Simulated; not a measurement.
## Molecular dynamics of AlH2ClF (part 1 of 5)

- system: AlH2ClF, multiplicity 2
- method: UKS LDA/def2-SVP

It belongs to a series of runs on one base structure; here: dynamics from the highest image of the converged band.

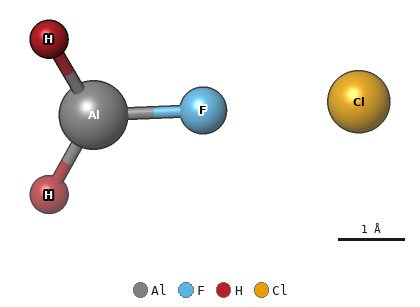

**Figure 1.** The structure as given in the input (ball-and-stick view, seen at a tilt). Sticks mark near contacts. Bond lengths as drawn: Al–F 1.68 Å and Al–H 1.59 Å.

## Input file
```yaml
crystal:
  periodic: [false, false, false]
  atoms:
    - { symbol: Al, position_ang: [-0.017781, 0.128515, -0.042909] }
    - { symbol: F, position_ang: [0.006413, -0.095454, 1.619313] }
    - { symbol: H, position_ang: [1.261415, 0.84959, -0.649469] }
    - { symbol: H, position_ang: [-1.316542, -0.411004, -0.782054] }
    - { symbol: Cl, position_ang: [0.066495, -0.471646, 3.975119] }
magnetization:
  spin_polarized: true
  initial_magnetization: 1
basis:
  gaussian: { orbitals: def2-SVP }
hamiltonian:
  xc: lda
md:
  timestep: 0.5
  n_steps: 200
  ensemble: nve
  temperature: 300.0
  initial_velocities: maxwell_boltzmann
  seed: 4168
```

Machine: 1 thread of Arm Neoverse V1, 24 GiB of memory available, shared host.

Command:
```bash
dft run input.yaml --threads 1 --pin off --max-ram 2048MiB --backend cpu --events-out ev --progress --plain --runs-dir out
```

## What the program printed
```
Engine: dft, aarch64-unknown-linux-gnu
Functional definition: SPW92
  exchange = slater_x
  correlation = pw_c
652 factors; their error is unknown
mean field evaluation 1: about -21770.7369 eV, gradient 2.4e1 eV
mean field evaluation 2: about -21757.2187 eV, gradient 6.9e1 eV
mean field evaluation 4: about -21772.8436 eV, gradient 1.5e0 eV
mean field evaluation 8: about -21772.8176 eV, gradient 2.5e-2 eV
mean field evaluation 16: about -21772.1058 eV, gradient 5.3e0 eV
mean field evaluation 32: about -21772.2630 eV, gradient 2.0e-1 eV
mean field -21772.81763937 eV, -800.1362901009 hartree, gradient 2.8e-5 eV, S^2 0.750690; 6 other end points of the search recorded, 0 dependent functions left out
the calculation of the forces begins
reference -21772.81767411 eV, -800.1362913778 hartree; 21, 20 occupied and 39, 40 virtual orbitals, 652 factors
md step     0: t =     0.00 fs  T =   300.0 K  F+E_penalty+E_count = -21772.81763937 eV  E_kin = 0.116334 eV  conserved = -21772.70130537 eV  (97 SCF iters)
these checks for a lower state are left out or cut short: starts, cluster_reference, orbital_swaps, neighbouring_geometries, increment
652 factors; their error is unknown
mean field -21772.81657940 eV, -800.1362511480 hartree, gradient 9.2e-6 eV, S^2 0.750690; 0 other end points of the search recorded, 0 dependent functions left out
the calculation of the forces begins
reference -21772.81661414 eV, -800.1362524246 hartree; 21, 20 occupied and 39, 40 virtual orbitals, 652 factors
md step     1: t =     0.50 fs  T =   297.3 K  F+E_penalty+E_count = -21772.81657940 eV  E_kin = 0.115277 eV  conserved = -21772.70130255 eV  (33 SCF iters)
[... from here on the SCF iterations and repeated set-up lines of each step are left out, up to the last step ...]
md step     2: t =     1.00 fs  T =   289.3 K  F+E_penalty+E_count = -21772.81346757 eV  E_kin = 0.112184 eV  conserved = -21772.70128318 eV  (33 SCF iters)
md step     3: t =     1.50 fs  T =   276.9 K  F+E_penalty+E_count = -21772.80863064 eV  E_kin = 0.107382 eV  conserved = -21772.70124888 eV  (32 SCF iters)
md step     4: t =     2.00 fs  T =   261.6 K  F+E_penalty+E_count = -21772.80263118 eV  E_kin = 0.101428 eV  conserved = -21772.70120310 eV  (26 SCF iters)
md step     5: t =     2.50 fs  T =   245.1 K  F+E_penalty+E_count = -21772.79620435 eV  E_kin = 0.095052 eV  conserved = -21772.70115266 eV  (28 SCF iters)
md step     6: t =     3.00 fs  T =   229.6 K  F+E_penalty+E_count = -21772.79015421 eV  E_kin = 0.089049 eV  conserved = -21772.70110547 eV  (28 SCF iters)
md step     7: t =     3.50 fs  T =   217.0 K  F+E_penalty+E_count = -21772.78522900 eV  E_kin = 0.084159 eV  conserved = -21772.70106955 eV  (28 SCF iters)
md step     8: t =     4.00 fs  T =   208.7 K  F+E_penalty+E_count = -21772.78199635 eV  E_kin = 0.080945 eV  conserved = -21772.70105121 eV  (28 SCF iters)
md step     9: t =     4.50 fs  T =   205.5 K  F+E_penalty+E_count = -21772.78074575 eV  E_kin = 0.079692 eV  conserved = -21772.70105352 eV  (28 SCF iters)
md step    10: t =     5.00 fs  T =   207.2 K  F+E_penalty+E_count = -21772.78144087 eV  E_kin = 0.080365 eV  conserved = -21772.70107562 eV  (28 SCF iters)
md step    11: t =     5.50 fs  T =   213.1 K  F+E_penalty+E_count = -21772.78373290 eV  E_kin = 0.082620 eV  conserved = -21772.70111291 eV  (28 SCF iters)
md step    12: t =     6.00 fs  T =   221.4 K  F+E_penalty+E_count = -21772.78703156 eV  E_kin = 0.085873 eV  conserved = -21772.70115821 eV  (28 SCF iters)
md step    13: t =     6.50 fs  T =   230.6 K  F+E_penalty+E_count = -21772.79061632 eV  E_kin = 0.089413 eV  conserved = -21772.70120352 eV  (27 SCF iters)
md step    14: t =     7.00 fs  T =   238.6 K  F+E_penalty+E_count = -21772.79376205 eV  E_kin = 0.092521 eV  conserved = -21772.70124114 eV  (27 SCF iters)
md step    15: t =     7.50 fs  T =   243.9 K  F+E_penalty+E_count = -21772.79585569 eV  E_kin = 0.094589 eV  conserved = -21772.70126633 eV  (27 SCF iters)
md step    16: t =     8.00 fs  T =   245.5 K  F+E_penalty+E_count = -21772.79647927 eV  E_kin = 0.095203 eV  conserved = -21772.70127607 eV  (28 SCF iters)
md step    17: t =     8.50 fs  T =   242.9 K  F+E_penalty+E_count = -21772.79545585 eV  E_kin = 0.094186 eV  conserved = -21772.70127035 eV  (28 SCF iters)
md step    18: t =     9.00 fs  T =   236.2 K  F+E_penalty+E_count = -21772.79285285 eV  E_kin = 0.091602 eV  conserved = -21772.70125122 eV  (28 SCF iters)
md step    19: t =     9.50 fs  T =   226.2 K  F+E_penalty+E_count = -21772.78895234 eV  E_kin = 0.087730 eV  conserved = -21772.70122221 eV  (28 SCF iters)
md step    20: t =    10.00 fs  T =   214.1 K  F+E_penalty+E_count = -21772.78419788 eV  E_kin = 0.083011 eV  conserved = -21772.70118736 eV  (27 SCF iters)
md step    21: t =    10.50 fs  T =   201.1 K  F+E_penalty+E_count = -21772.77913007 eV  E_kin = 0.077979 eV  conserved = -21772.70115094 eV  (29 SCF iters)
md step    22: t =    11.00 fs  T =   188.8 K  F+E_penalty+E_count = -21772.77431928 eV  E_kin = 0.073202 eV  conserved = -21772.70111681 eV  (29 SCF iters)
md step    23: t =    11.50 fs  T =   178.5 K  F+E_penalty+E_count = -21772.77030366 eV  E_kin = 0.069215 eV  conserved = -21772.70108821 eV  (28 SCF iters)
md step    24: t =    12.00 fs  T =   171.4 K  F+E_penalty+E_count = -21772.76753645 eV  E_kin = 0.066469 eV  conserved = -21772.70106761 eV  (28 SCF iters)
md step    25: t =    12.50 fs  T =   168.4 K  F+E_penalty+E_count = -21772.76634528 eV  E_kin = 0.065289 eV  conserved = -21772.70105670 eV  (28 SCF iters)
md step    26: t =    13.00 fs  T =   169.8 K  F+E_penalty+E_count = -21772.76690433 eV  E_kin = 0.065848 eV  conserved = -21772.70105633 eV  (28 SCF iters)
md step    27: t =    13.50 fs  T =   175.8 K  F+E_penalty+E_count = -21772.76921962 eV  E_kin = 0.068153 eV  conserved = -21772.70106661 eV  (28 SCF iters)
md step    28: t =    14.00 fs  T =   185.8 K  F+E_penalty+E_count = -21772.77312749 eV  E_kin = 0.072041 eV  conserved = -21772.70108685 eV  (29 SCF iters)
md step    29: t =    14.50 fs  T =   199.1 K  F+E_penalty+E_count = -21772.77830608 eV  E_kin = 0.077191 eV  conserved = -21772.70111554 eV  (29 SCF iters)
md step    30: t =    15.00 fs  T =   214.4 K  F+E_penalty+E_count = -21772.78430000 eV  E_kin = 0.083150 eV  conserved = -21772.70115040 eV  (28 SCF iters)
md step    31: t =    15.50 fs  T =   230.5 K  F+E_penalty+E_count = -21772.79055798 eV  E_kin = 0.089370 eV  conserved = -21772.70118837 eV  (27 SCF iters)
md step    32: t =    16.00 fs  T =   245.6 K  F+E_penalty+E_count = -21772.79648276 eV  E_kin = 0.095257 eV  conserved = -21772.70122571 eV  (27 SCF iters)
md step    33: t =    16.50 fs  T =   258.5 K  F+E_penalty+E_count = -21772.80149151 eV  E_kin = 0.100233 eV  conserved = -21772.70125824 eV  (27 SCF iters)
md step    34: t =    17.00 fs  T =   267.7 K  F+E_penalty+E_count = -21772.80508255 eV  E_kin = 0.103801 eV  conserved = -21772.70128166 eV  (33 SCF iters)
md step    35: t =    17.50 fs  T =   272.3 K  F+E_penalty+E_count = -21772.80690252 eV  E_kin = 0.105610 eV  conserved = -21772.70129220 eV  (32 SCF iters)
md step    36: t =    18.00 fs  T =   272.1 K  F+E_penalty+E_count = -21772.80680458 eV  E_kin = 0.105517 eV  conserved = -21772.70128728 eV  (33 SCF iters)
md step    37: t =    18.50 fs  T =   267.2 K  F+E_penalty+E_count = -21772.80488688 eV  E_kin = 0.103621 eV  conserved = -21772.70126618 eV  (31 SCF iters)
md step    38: t =    19.00 fs  T =   258.6 K  F+E_penalty+E_count = -21772.80150068 eV  E_kin = 0.100270 eV  conserved = -21772.70123110 eV  (33 SCF iters)
md step    39: t =    19.50 fs  T =   247.6 K  F+E_penalty+E_count = -21772.79721743 eV  E_kin = 0.096031 eV  conserved = -21772.70118611 eV  (26 SCF iters)
md step    40: t =    20.00 fs  T =   236.3 K  F+E_penalty+E_count = -21772.79275704 eV  E_kin = 0.091619 eV  conserved = -21772.70113815 eV  (27 SCF iters)
md step    41: t =    20.50 fs  T =   226.4 K  F+E_penalty+E_count = -21772.78887990 eV  E_kin = 0.087785 eV  conserved = -21772.70109539 eV  (26 SCF iters)
md step    42: t =    21.00 fs  T =   219.7 K  F+E_penalty+E_count = -21772.78626150 eV  E_kin = 0.085196 eV  conserved = -21772.70106543 eV  (27 SCF iters)
md step    43: t =    21.50 fs  T =   217.4 K  F+E_penalty+E_count = -21772.78537437 eV  E_kin = 0.084321 eV  conserved = -21772.70105373 eV  (27 SCF iters)
md step    44: t =    22.00 fs  T =   220.1 K  F+E_penalty+E_count = -21772.78640256 eV  E_kin = 0.085340 eV  conserved = -21772.70106248 eV  (27 SCF iters)
md step    45: t =    22.50 fs  T =   227.2 K  F+E_penalty+E_count = -21772.78920853 eV  E_kin = 0.088119 eV  conserved = -21772.70108990 eV  (27 SCF iters)
md step    46: t =    23.00 fs  T =   237.8 K  F+E_penalty+E_count = -21772.79336059 eV  E_kin = 0.092230 eV  conserved = -21772.70113076 eV  (26 SCF iters)
md step    47: t =    23.50 fs  T =   250.2 K  F+E_penalty+E_count = -21772.79821370 eV  E_kin = 0.097036 eV  conserved = -21772.70117765 eV  (26 SCF iters)
md step    48: t =    24.00 fs  T =   262.5 K  F+E_penalty+E_count = -21772.80302445 eV  E_kin = 0.101802 eV  conserved = -21772.70122273 eV  (26 SCF iters)
md step    49: t =    24.50 fs  T =   272.9 K  F+E_penalty+E_count = -21772.80707415 eV  E_kin = 0.105815 eV  conserved = -21772.70125879 eV  (26 SCF iters)
md step    50: t =    25.00 fs  T =   279.8 K  F+E_penalty+E_count = -21772.80977840 eV  E_kin = 0.108497 eV  conserved = -21772.70128165 eV  (26 SCF iters)
md step    51: t =    25.50 fs  T =   282.3 K  F+E_penalty+E_count = -21772.81076087 eV  E_kin = 0.109472 eV  conserved = -21772.70128884 eV  (27 SCF iters)
md step    52: t =    26.00 fs  T =   280.1 K  F+E_penalty+E_count = -21772.80989036 eV  E_kin = 0.108610 eV  conserved = -21772.70128079 eV  (26 SCF iters)
md step    53: t =    26.50 fs  T =   273.4 K  F+E_penalty+E_count = -21772.80727724 eV  E_kin = 0.106017 eV  conserved = -21772.70125979 eV  (26 SCF iters)
md step    54: t =    27.00 fs  T =   263.1 K  F+E_penalty+E_count = -21772.80323953 eV  E_kin = 0.102010 eV  conserved = -21772.70122936 eV  (26 SCF iters)
md step    55: t =    27.50 fs  T =   250.3 K  F+E_penalty+E_count = -21772.79824850 eV  E_kin = 0.097055 eV  conserved = -21772.70119361 eV  (26 SCF iters)
md step    56: t =    28.00 fs  T =   236.5 K  F+E_penalty+E_count = -21772.79286441 eV  E_kin = 0.091708 eV  conserved = -21772.70115663 eV  (26 SCF iters)
md step    57: t =    28.50 fs  T =   223.2 K  F+E_penalty+E_count = -21772.78767118 eV  E_kin = 0.086549 eV  conserved = -21772.70112214 eV  (27 SCF iters)
md step    58: t =    29.00 fs  T =   211.8 K  F+E_penalty+E_count = -21772.78321645 eV  E_kin = 0.082123 eV  conserved = -21772.70109323 eV  (27 SCF iters)
md step    59: t =    29.50 fs  T =   203.4 K  F+E_penalty+E_count = -21772.77996088 eV  E_kin = 0.078889 eV  conserved = -21772.70107230 eV  (27 SCF iters)
md step    60: t =    30.00 fs  T =   199.0 K  F+E_penalty+E_count = -21772.77823901 eV  E_kin = 0.077178 eV  conserved = -21772.70106104 eV  (27 SCF iters)
md step    61: t =    30.50 fs  T =   199.0 K  F+E_penalty+E_count = -21772.77823209 eV  E_kin = 0.077172 eV  conserved = -21772.70106017 eV  (27 SCF iters)
md step    62: t =    31.00 fs  T =   203.4 K  F+E_penalty+E_count = -21772.77995404 eV  E_kin = 0.078884 eV  conserved = -21772.70106979 eV  (27 SCF iters)
md step    63: t =    31.50 fs  T =   211.9 K  F+E_penalty+E_count = -21772.78324990 eV  E_kin = 0.082161 eV  conserved = -21772.70108938 eV  (27 SCF iters)
md step    64: t =    32.00 fs  T =   223.6 K  F+E_penalty+E_count = -21772.78780671 eV  E_kin = 0.086689 eV  conserved = -21772.70111739 eV  (27 SCF iters)
md step    65: t =    32.50 fs  T =   237.3 K  F+E_penalty+E_count = -21772.79317823 eV  E_kin = 0.092027 eV  conserved = -21772.70115157 eV  (27 SCF iters)
md step    66: t =    33.00 fs  T =   251.8 K  F+E_penalty+E_count = -21772.79882240 eV  E_kin = 0.097634 eV  conserved = -21772.70118883 eV  (27 SCF iters)
md step    67: t =    33.50 fs  T =   265.4 K  F+E_penalty+E_count = -21772.80415153 eV  E_kin = 0.102926 eV  conserved = -21772.70122541 eV  (76 SCF iters)
md step    68: t =    34.00 fs  T =   276.8 K  F+E_penalty+E_count = -21772.80859310 eV  E_kin = 0.107336 eV  conserved = -21772.70125707 eV  (27 SCF iters)
md step    69: t =    34.50 fs  T =   284.6 K  F+E_penalty+E_count = -21772.81165729 eV  E_kin = 0.110378 eV  conserved = -21772.70127952 eV  (26 SCF iters)
md step    70: t =    35.00 fs  T =   288.1 K  F+E_penalty+E_count = -21772.81300456 eV  E_kin = 0.111716 eV  conserved = -21772.70128896 eV  (26 SCF iters)
md step    71: t =    35.50 fs  T =   286.8 K  F+E_penalty+E_count = -21772.81250402 eV  E_kin = 0.111221 eV  conserved = -21772.70128286 eV  (31 SCF iters)
md step    72: t =    36.00 fs  T =   281.1 K  F+E_penalty+E_count = -21772.81027109 eV  E_kin = 0.109010 eV  conserved = -21772.70126061 eV  (26 SCF iters)
md step    73: t =    36.50 fs  T =   271.9 K  F+E_penalty+E_count = -21772.80667397 eV  E_kin = 0.105449 eV  conserved = -21772.70122458 eV  (26 SCF iters)
md step    74: t =    37.00 fs  T =   260.8 K  F+E_penalty+E_count = -21772.80229809 eV  E_kin = 0.101119 eV  conserved = -21772.70117903 eV  (26 SCF iters)
md step    75: t =    37.50 fs  T =   249.5 K  F+E_penalty+E_count = -21772.79787160 eV  E_kin = 0.096741 eV  conserved = -21772.70113106 eV  (26 SCF iters)
md step    76: t =    38.00 fs  T =   240.0 K  F+E_penalty+E_count = -21772.79415483 eV  E_kin = 0.093066 eV  conserved = -21772.70108889 eV  (27 SCF iters)
md step    77: t =    38.50 fs  T =   234.0 K  F+E_penalty+E_count = -21772.79181404 eV  E_kin = 0.090754 eV  conserved = -21772.70106000 eV  (27 SCF iters)
md step    78: t =    39.00 fs  T =   232.7 K  F+E_penalty+E_count = -21772.79130430 eV  E_kin = 0.090255 eV  conserved = -21772.70104976 eV  (27 SCF iters)
md step    79: t =    39.50 fs  T =   236.5 K  F+E_penalty+E_count = -21772.79278655 eV  E_kin = 0.091727 eV  conserved = -21772.70106000 eV  (26 SCF iters)
md step    80: t =    40.00 fs  T =   245.0 K  F+E_penalty+E_count = -21772.79609854 eV  E_kin = 0.095010 eV  conserved = -21772.70108876 eV  (27 SCF iters)
md step    81: t =    40.50 fs  T =   257.0 K  F+E_penalty+E_count = -21772.80078596 eV  E_kin = 0.099655 eV  conserved = -21772.70113060 eV  (26 SCF iters)
md step    82: t =    41.00 fs  T =   270.8 K  F+E_penalty+E_count = -21772.80618603 eV  E_kin = 0.105008 eV  conserved = -21772.70117805 eV  (26 SCF iters)
md step    83: t =    41.50 fs  T =   284.5 K  F+E_penalty+E_count = -21772.81154339 eV  E_kin = 0.110320 eV  conserved = -21772.70122325 eV  (26 SCF iters)
md step    84: t =    42.00 fs  T =   296.2 K  F+E_penalty+E_count = -21772.81613300 eV  E_kin = 0.114874 eV  conserved = -21772.70125932 eV  (26 SCF iters)
md step    85: t =    42.50 fs  T =   304.5 K  F+E_penalty+E_count = -21772.81936727 eV  E_kin = 0.118085 eV  conserved = -21772.70128200 eV  (26 SCF iters)
md step    86: t =    43.00 fs  T =   308.4 K  F+E_penalty+E_count = -21772.82086893 eV  E_kin = 0.119580 eV  conserved = -21772.70128901 eV  (31 SCF iters)
md step    87: t =    43.50 fs  T =   307.5 K  F+E_penalty+E_count = -21772.82050617 eV  E_kin = 0.119225 eV  conserved = -21772.70128082 eV  (31 SCF iters)
md step    88: t =    44.00 fs  T =   302.0 K  F+E_penalty+E_count = -21772.81838861 eV  E_kin = 0.117129 eV  conserved = -21772.70125969 eV  (26 SCF iters)
md step    89: t =    44.50 fs  T =   293.0 K  F+E_penalty+E_count = -21772.81483341 eV  E_kin = 0.113604 eV  conserved = -21772.70122912 eV  (26 SCF iters)
md step    90: t =    45.00 fs  T =   281.4 K  F+E_penalty+E_count = -21772.81031140 eV  E_kin = 0.109118 eV  conserved = -21772.70119318 eV  (26 SCF iters)
md step    91: t =    45.50 fs  T =   268.8 K  F+E_penalty+E_count = -21772.80538328 eV  E_kin = 0.104227 eV  conserved = -21772.70115595 eV  (26 SCF iters)
md step    92: t =    46.00 fs  T =   256.6 K  F+E_penalty+E_count = -21772.80063468 eV  E_kin = 0.099514 eV  conserved = -21772.70112114 eV  (26 SCF iters)
md step    93: t =    46.50 fs  T =   246.3 K  F+E_penalty+E_count = -21772.79661608 eV  E_kin = 0.095524 eV  conserved = -21772.70109190 eV  (26 SCF iters)
md step    94: t =    47.00 fs  T =   239.1 K  F+E_penalty+E_count = -21772.79379178 eV  E_kin = 0.092721 eV  conserved = -21772.70107065 eV  (27 SCF iters)
md step    95: t =    47.50 fs  T =   235.8 K  F+E_penalty+E_count = -21772.79249995 eV  E_kin = 0.091441 eV  conserved = -21772.70105906 eV  (27 SCF iters)
md step    96: t =    48.00 fs  T =   236.9 K  F+E_penalty+E_count = -21772.79292499 eV  E_kin = 0.091867 eV  conserved = -21772.70105805 eV  (27 SCF iters)
md step    97: t =    48.50 fs  T =   242.4 K  F+E_penalty+E_count = -21772.79508260 eV  E_kin = 0.094015 eV  conserved = -21772.70106772 eV  (27 SCF iters)
md step    98: t =    49.00 fs  T =   252.0 K  F+E_penalty+E_count = -21772.79881798 eV  E_kin = 0.097731 eV  conserved = -21772.70108740 eV  (27 SCF iters)
md step    99: t =    49.50 fs  T =   264.8 K  F+E_penalty+E_count = -21772.80381745 eV  E_kin = 0.102702 eV  conserved = -21772.70111556 eV  (26 SCF iters)
md step   100: t =    50.00 fs  T =   279.8 K  F+E_penalty+E_count = -21772.80963380 eV  E_kin = 0.108484 eV  conserved = -21772.70114982 eV  (26 SCF iters)
md step   101: t =    50.50 fs  T =   295.4 K  F+E_penalty+E_count = -21772.81572544 eV  E_kin = 0.114538 eV  conserved = -21772.70118699 eV  (26 SCF iters)
md step   102: t =    51.00 fs  T =   310.2 K  F+E_penalty+E_count = -21772.82150842 eV  E_kin = 0.120285 eV  conserved = -21772.70122315 eV  (27 SCF iters)
md step   103: t =    51.50 fs  T =   322.8 K  F+E_penalty+E_count = -21772.82641926 eV  E_kin = 0.125165 eV  conserved = -21772.70125399 eV  (27 SCF iters)
md step   104: t =    52.00 fs  T =   331.9 K  F+E_penalty+E_count = -21772.82998357 eV  E_kin = 0.128708 eV  conserved = -21772.70127519 eV  (32 SCF iters)
md step   105: t =    52.50 fs  T =   336.8 K  F+E_penalty+E_count = -21772.83188355 eV  E_kin = 0.130600 eV  conserved = -21772.70128308 eV  (32 SCF iters)
md step   106: t =    53.00 fs  T =   337.1 K  F+E_penalty+E_count = -21772.83201423 eV  E_kin = 0.130739 eV  conserved = -21772.70127541 eV  (31 SCF iters)
md step   107: t =    53.50 fs  T =   333.3 K  F+E_penalty+E_count = -21772.83051659 eV  E_kin = 0.129265 eV  conserved = -21772.70125195 eV  (32 SCF iters)
md step   108: t =    54.00 fs  T =   326.4 K  F+E_penalty+E_count = -21772.82777758 eV  E_kin = 0.126562 eV  conserved = -21772.70121561 eV  (31 SCF iters)
md step   109: t =    54.50 fs  T =   317.7 K  F+E_penalty+E_count = -21772.82438698 eV  E_kin = 0.123216 eV  conserved = -21772.70117106 eV  (26 SCF iters)
md step   110: t =    55.00 fs  T =   309.3 K  F+E_penalty+E_count = -21772.82105646 eV  E_kin = 0.119931 eV  conserved = -21772.70112562 eV  (26 SCF iters)
md step   111: t =    55.50 fs  T =   302.8 K  F+E_penalty+E_count = -21772.81850577 eV  E_kin = 0.117418 eV  conserved = -21772.70108744 eV  (26 SCF iters)
md step   112: t =    56.00 fs  T =   299.8 K  F+E_penalty+E_count = -21772.81733812 eV  E_kin = 0.116275 eV  conserved = -21772.70106353 eV  (26 SCF iters)
md step   113: t =    56.50 fs  T =   301.4 K  F+E_penalty+E_count = -21772.81793052 eV  E_kin = 0.116872 eV  conserved = -21772.70105850 eV  (26 SCF iters)
md step   114: t =    57.00 fs  T =   307.6 K  F+E_penalty+E_count = -21772.82036246 eV  E_kin = 0.119289 eV  conserved = -21772.70107335 eV  (26 SCF iters)
```

Cost: the LDA/def2-SVP dynamics run behind this (5 atoms in its input) needed 3.9 min (wall time) on one thread of Arm Neoverse V1. The machine was shared, and the program was a development build.
